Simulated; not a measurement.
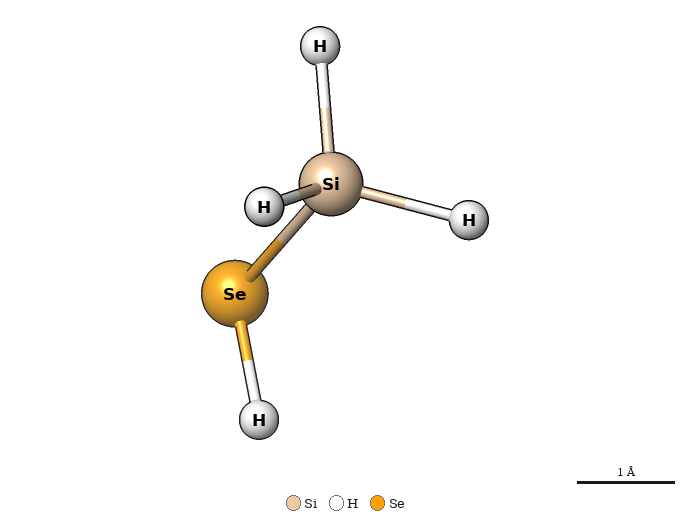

A ball-and-stick model of a molecule.

Computed geometry: PBE0-D4/def2-TZVP optimisation.

### Give the formula.

H4SeSi, 6 atoms: 4 hydrogen, 1 selenium and 1 silicon.

### How many sets of symmetry-equivalent atoms are there?

5: 1 Si, 1 H, 2 H, 1 Se, 1 H.

### What is the point group of this geometry?

Cs.

The PBE0-D4/def2-TZVP relaxation behind this (6 atoms in its input) took 27 s on 4 threads of AMD EPYC. The host was shared with other jobs. The program was a development build.
